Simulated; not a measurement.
# Where in k electrons pass: Pd(111) / three layers of Pt(111) / Pd(111)

Electrons pass Pd(111) / three layers of Pt(111) / Pd(111) along the stacking direction (LDA). Each point is one wave vector in the plane, which is kept on the way through; one spin is counted, at 0.01 eV from the Fermi level. The mesh has 30 × 30 points. All parts share one lattice in the plane, so those that would have another are stretched or squeezed there. The atoms stand where they were built, without relaxation. Spin–orbit coupling is left out.

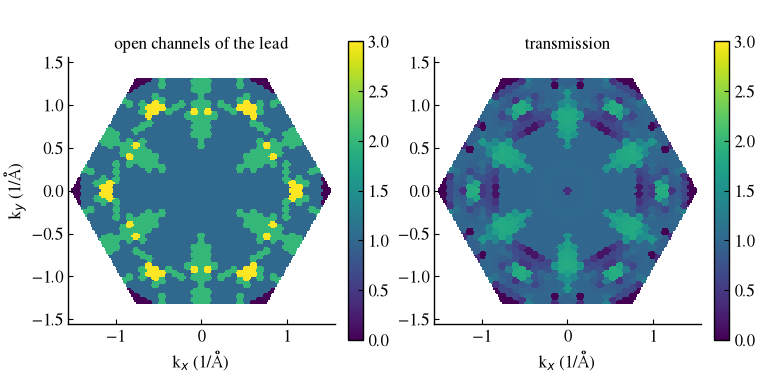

Averaged over the zone the lead offers 1.31 channels a cell and 0.99 passes, 76 %.

Unless a measurement is named, the values are calculated.

The run (SCF and transmission, LDA, Pd3Pt, 12 atoms, k-mesh 16×16×1, cutoff 420 eV) took 2.1 min on 4 threads of AMD EPYC 7B13 (Zen 3), shared host.
